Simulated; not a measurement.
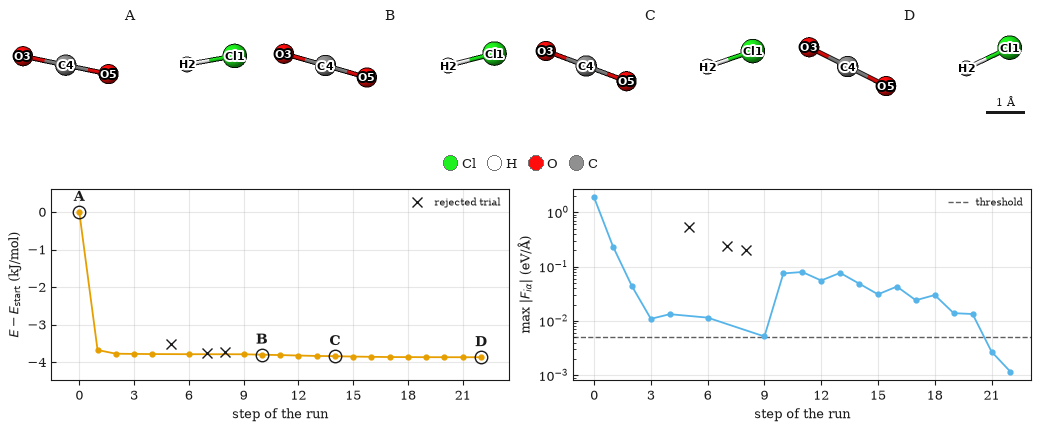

Frames of a relaxation of CHClO2, marked on the history of the run. A ball-and-stick model, seen at a tilt.

Level of theory: RKS PBE0-D4/def2-TZVP. Settings: force threshold 0.005 eV/Å; at most 200 steps.

> What happens along the run?

After 19 accepted moves (22 points after the start) the energy has fallen by 3.87 kJ/mol. The largest force component goes from 1.9 to 0.0012 eV/Å. The line search rejected the trial steps at points 5, 7, 8 of the run, counted from 0. The largest move after the best rigid fit is that of O5, 0.32 Å. By element the largest moves are O 0.32 Å, Cl 0.26 Å, H 0.11 Å, C 0.06 Å. Some distances before and after: O3–C4 1.171 → 1.154 Å, Cl1–H2 1.299 → 1.282 Å, C4–O5 1.176 → 1.159 Å. Cost: 38 s on 2 threads of Arm Neoverse V1, on a shared host. From step 0 to 10: O5 moves most (0.10 Å), energy −3.80 kJ/mol. From step 10 to 14: O5 moves most (0.10 Å), energy −0.04 kJ/mol. From step 14 to 22: O atoms move most (0.13 Å), energy −0.03 kJ/mol.

| step | E − E(0), kJ/mol | largest force component, eV/Å | note |
| --- | --- | --- | --- |
| 0 | 0.00 | 1.8673 |  |
| 1 | -3.67 | 0.2328 |  |
| 2 | -3.77 | 0.0434 |  |
| 3 | -3.78 | 0.0109 |  |
| 4 | -3.78 | 0.0133 |  |
| 5 | -3.52 | 0.5273 | rejected |
| 6 | -3.79 | 0.0115 |  |
| 7 | -3.76 | 0.2428 | rejected |
| 8 | -3.74 | 0.2006 | rejected |
| 9 | -3.79 | 0.0052 |  |
| 10 | -3.80 | 0.0747 |  |
| 11 | -3.81 | 0.0793 |  |
| 12 | -3.82 | 0.0553 |  |
| 13 | -3.83 | 0.0765 |  |
| 14 | -3.84 | 0.0486 |  |
| 15 | -3.85 | 0.0308 |  |
| 16 | -3.86 | 0.0428 |  |
| 17 | -3.86 | 0.0240 |  |
| 18 | -3.86 | 0.0299 |  |
| 19 | -3.87 | 0.0139 |  |
| 20 | -3.87 | 0.0134 |  |
| 21 | -3.87 | 0.0027 |  |
| 22 | -3.87 | 0.0012 |  |
